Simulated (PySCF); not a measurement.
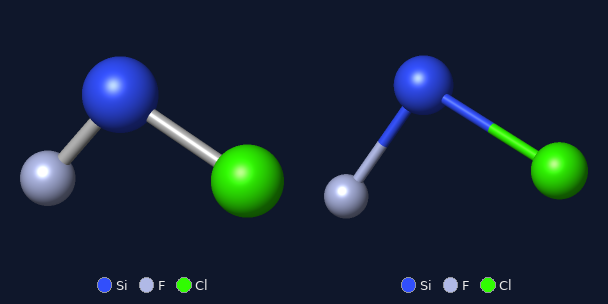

(Drawn from a calculation with PySCF.)

The same structure drawn twice, from different directions.

Description:

The molecule is SiClF. The point group is Cs. Coordination: 1 Si bent.

Run time: the PBE0-D4/def2-TZVP relaxation behind this (3 atoms in its input) took 13 s of wall time on 4 threads of Arm Neoverse V1. The host was shared with other jobs.
